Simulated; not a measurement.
# Si₃Ge: an alloy's bands

An alloy of Si and Ge with 25 % of Ge (Si₃Ge, 16 atoms in one periodic arrangement; its atoms are relaxed, its cell lies between those of the end members). It has the diamond structure. The map gives the weight that the alloy's states hold at each wave vector k of the small cell. For this picture levels are drawn 120 meV wide (full width at half height); bright means much weight. Taken from an LDA calculation by the program (a plane-wave cutoff of 420 eV and 4 × 4 × 4 k-points). Zero is the highest filled state on the path.

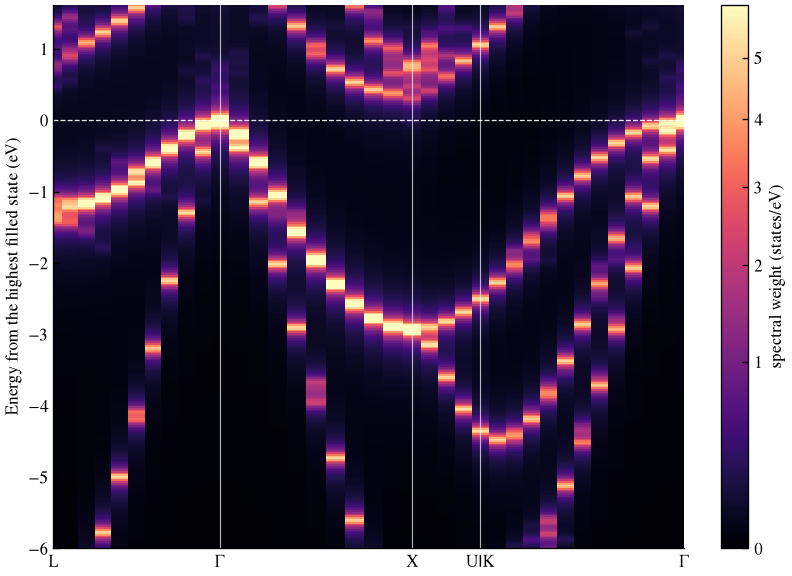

The table counts levels that hold over a fifth of a state; what lies within 0.08 eV is counted together and can hold more than one state. Of the labelled points, X has the lowest empty level, at 0.30 eV.

```
point  highest filled level (eV)  small-cell states held  lowest empty level (eV)  small-cell states held 
    L                      −1.10                    0.41                     1.31                     0.48
    Γ                       0.00                    2.81                 over 1.6                        –
    X                      −2.90                    1.99                     0.30                     0.41
    U                      −2.50                    0.98                     1.06                     0.95
    K                      −2.50                    0.98                     1.05                     0.95
```

Semilocal gaps are too small as a rule, and one small cell can't show the smooth broadening of a true random alloy. Spin–orbit coupling is left out.

Measured cost: 26 s on 4 threads of AMD EPYC 9R14 (Zen 4), shared host (SCF, states at listed k-points and DOS, LDA, Si3Ge, 16 atoms, k-mesh 4×4×4, cutoff 420 eV).
